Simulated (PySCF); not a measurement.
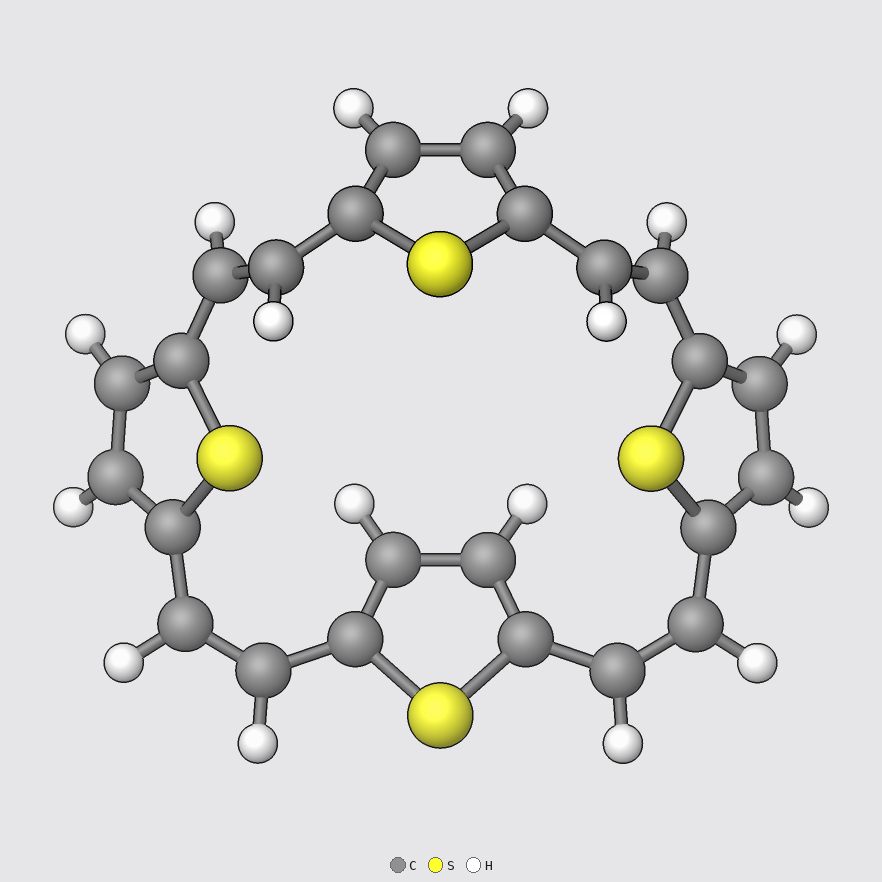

The computed structure is the end point of a GFN2-xTB optimisation. No frequency run is at hand to confirm it as a minimum. Properties computed with PBE0/6-31G* in acetonitrile (IEF-PCM) (PySCF 2.14.0). Excitations: vertical, linear response.

**What is the HOMO–LUMO gap?**

2.41 eV.

**What is the lowest vertical singlet excitation?**

1.64 eV.

**What is the brightest of the 8 lowest singlets?**

3.06 eV.

**What is the HOMO energy (Kohn–Sham orbital)?**

−4.77 eV.

The TDDFT PBE0/6-31G* run behind this (44 atoms in its input) took 2.5 min of wall time on 2 threads of Intel Xeon at 2.5 GHz, with a peak memory of 1.8 GiB. The host was shared with other jobs, which can slow a run.
